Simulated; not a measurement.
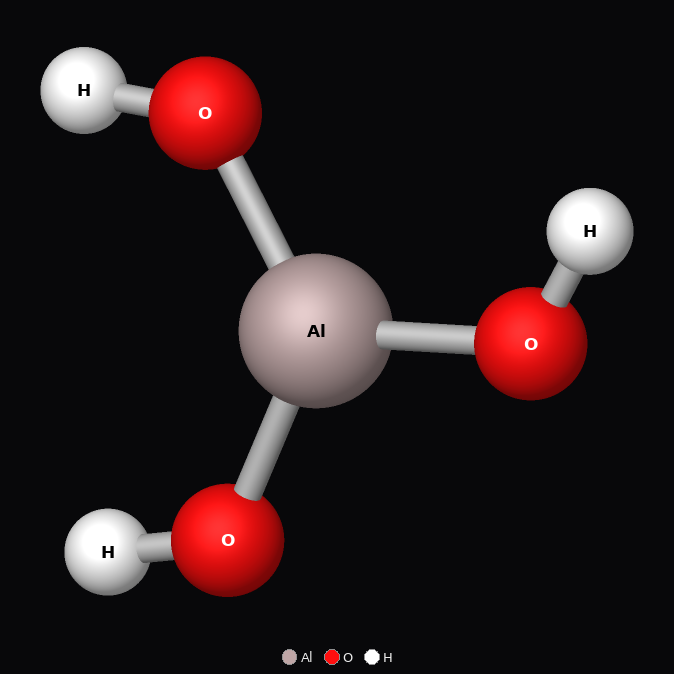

The picture shows a molecular structure as a ball-and-stick model. Every bond is drawn as one stick, whatever its order.

The geometry was computed by an optimisation with PBE0-D4/def2-TZVP.

Identify the structure.

Formula AlH₃O₃. The point group is Cs. All atoms lie on one plane. Coordination: 1 Al trigonal planar; 3 O bent.

More results for the same structure follow; atom numbers are the same in all pictures, views and colours differ.

### Geometry

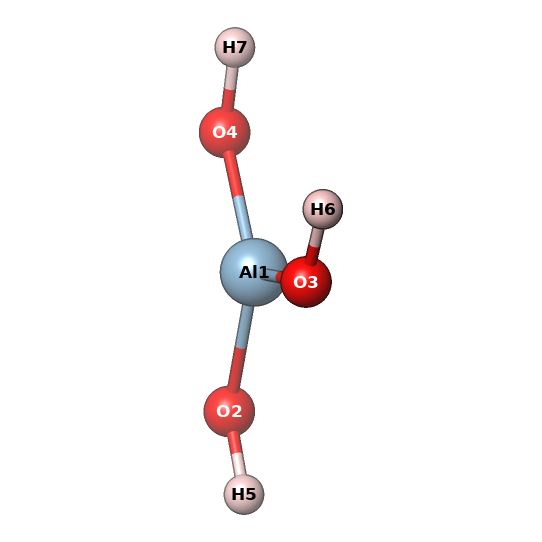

Al1 lies behind O3. The molecule seen a little off the O3–Al1 bond, O3 in front. Atoms fade into the background with distance from the viewer.

What is the torsion angle H6–O3–Al1–O2? The sign is positive where the front bond must turn clockwise to cover the back bond.

Answer. 180°, antiperiplanar (anti).

### Vibrations

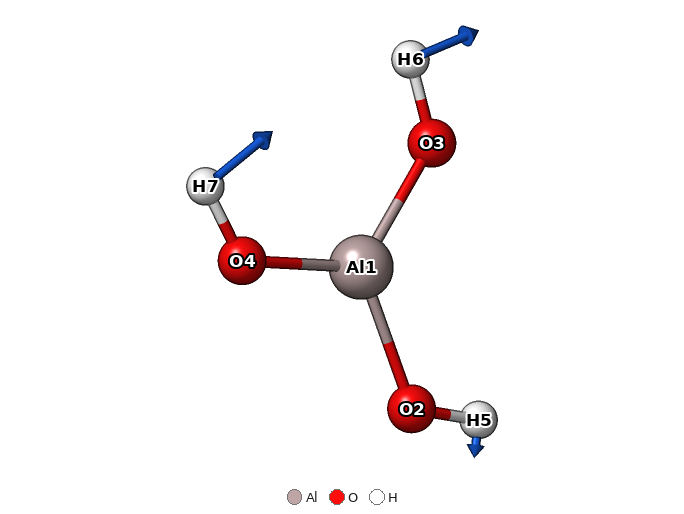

The arrows show one normal mode. Harmonic vibrations computed with RKS PBE0-D4/def2-TZVP at a stationary point of the same level.

Describe the motion.

Answer. Mostly Al–O–H bending.

Estimate its harmonic wavenumber.

Answer. 570 cm⁻¹; it is mode 7 of 15 counted from the lowest.

### Dipole moment

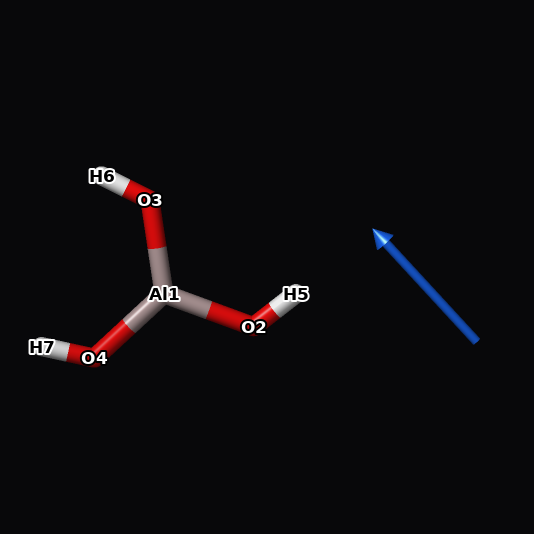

The arrow beside the molecule shows the direction of the dipole moment, from the negative to the positive end (its length means nothing). Properties computed with RKS PBE0-D4/def2-TZVP.

Estimate the dipole moment.

Answer. 2.66 D; it points from the side of O2, H5 to the side of H6 (the outermost atoms at the two ends).

### Charges

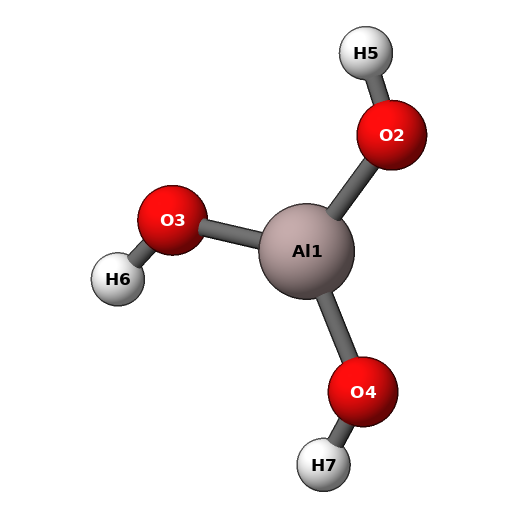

The questions are on Mulliken charges. Properties computed with RKS PBE0-D4/def2-TZVP.

Which atom carries the highest charge (most positive or least negative)?

Answer. Al1 (0.70 e).

And the lowest?

Answer. O2, O3, O4 (−0.55 e).

Give the Mulliken charges atom by atom.

| atom | value (e) |
| --- | --- |
| Al1 | 0.70 |
| O2 | −0.55 |
| O3 | −0.55 |
| O4 | −0.55 |
| H5 | 0.32 |
| H6 | 0.32 |
| H7 | 0.31 |

Mulliken values depend strongly on the basis set and can even reverse the polarity of a bond.

Wall-clock times with 7 atoms in the input: PBE0-D4/def2-TZVP relaxation, 8 s; PBE0-D4/def2-TZVP vibrational analysis, 32 s. They ran on 8 threads of Arm Neoverse V1. Launch command: `dft run in.yaml --threads 8 --pin off --events-out ev --progress --plain --max-ram 19148MiB`. Each time covers all that its run computed. The hosts were shared, so the times are rough. The program was a development build.
